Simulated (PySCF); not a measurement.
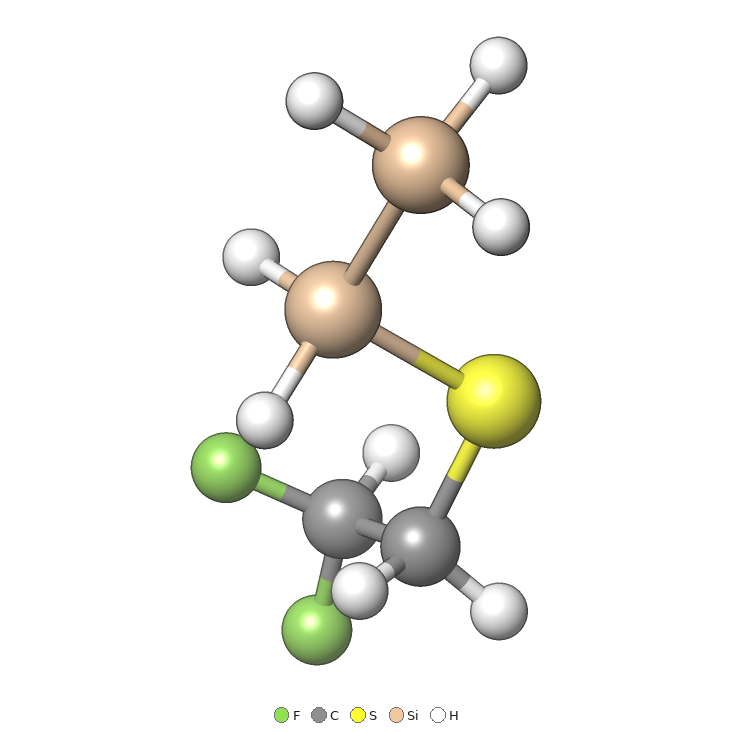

The computed structure is the end point of a GFN2-xTB optimisation. No frequency run is at hand to confirm it as a minimum. Level of theory: CAM-B3LYP/def2-SVPD, gas phase (PySCF 2.14.0). Excitations: vertical, linear response.

What does the calculation give?

The species is C₂H₈F₂SSi₂ (`FC(F)CS[SiH2][SiH3]`).
- dipole moment: 1.49 D
- HOMO energy (Kohn–Sham orbital): −8.50 eV
- LUMO energy (Kohn–Sham orbital): 0.41 eV
- HOMO–LUMO gap: 8.91 eV
- mean static polarisability: 104.7 bohr³
- lowest vertical singlet excitation: 5.65 eV
- its oscillator strength: 0.004
- brightest of the 8 lowest singlets: 7.22 eV
- its oscillator strength: 0.08

The geometry is semi-empirical. Around Si such bond lengths and angles can be off by a tenth of an ångström or more and by several degrees, and values that hang on the shape move with them.

Time and hardware: the TDDFT CAM-B3LYP/def2-SVPD run behind this (15 atoms in its input) took 1.8 min of wall time on one thread of Intel Xeon at 2.5 GHz, with a peak memory of 1 GiB. The host was shared with other jobs, which can slow a run.
